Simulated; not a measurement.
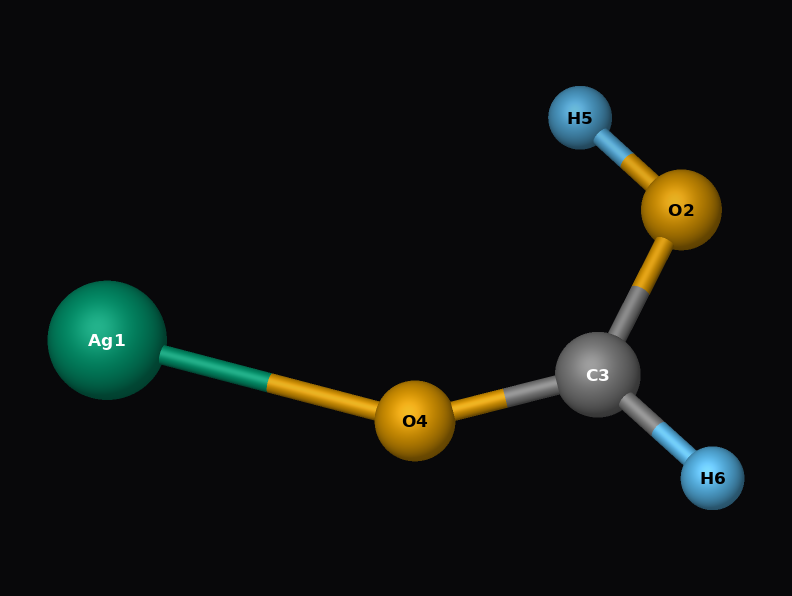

Charge +1, singlet. Computed geometry: PBE-D4/def2-SVP optimisation. No frequency run is at hand to confirm it as a minimum.

Q: How are the neighbours of atom 3 arranged?

A: C3 has 3 neighbours (O2 at 1.31, O4 at 1.24, H6 at 1.11 Å); the arrangement is trigonal planar.

Q: How are the neighbours of atom 2 arranged?

A: O2 has 2 neighbours (C3 at 1.31, H5 at 0.99 Å); the arrangement is bent.

Q: What is the geometry at O4?

A: O4 has 2 neighbours (Ag1 at 2.16, C3 at 1.24 Å); the arrangement is bent.

Q: What is the dihedral angle O2–C3–O4–Ag1?

A: 0° in size, that is syn (eclipsed).

Timing: the run behind this (6 atoms in its input) needed 4.1 s of wall time on 4 threads of AMD EPYC 9R45. The host was shared with other jobs. The program was a development build.
